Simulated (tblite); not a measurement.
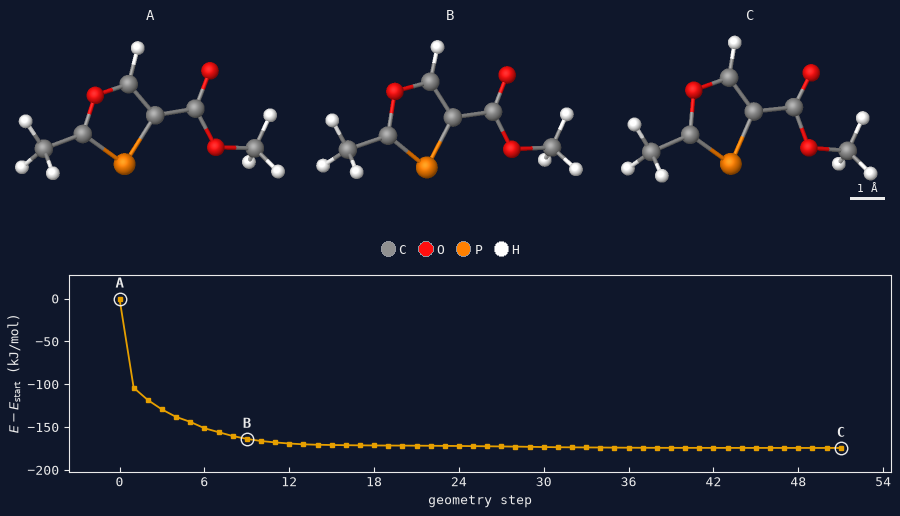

Frames of a relaxation of C6H7O3P, marked on the history of the run. A ball-and-stick model, seen at a tilt.

Theory: GFN2-xTB geometry optimisation, gas phase in tblite 0.8.0. 

> Describe the path.

An H atom moves most after the best rigid fit: 0.36 Å. By element the largest moves are H 0.36 Å, C 0.29 Å, O 0.28 Å, P 0.22 Å. Among the contacts that change: C–O 1.245 → 1.348 Å, C–O 1.248 → 1.325 Å, C–H 1.133 → 1.075 Å, C–P 1.779 → 1.723 Å. Among the angles between lasting bonds that change: O–C–P 100.1° → 115.3°, C–O–C 126.5° → 112.1°, C–C–P 97.6° → 111.2°. The energy falls by 174.2 kJ/mol in 51 geometry steps. From step 0 to 9: an H atom moves most (0.28 Å), energy −163.6 kJ/mol. From step 9 to 51: an H atom moves most (0.24 Å), energy −10.6 kJ/mol.
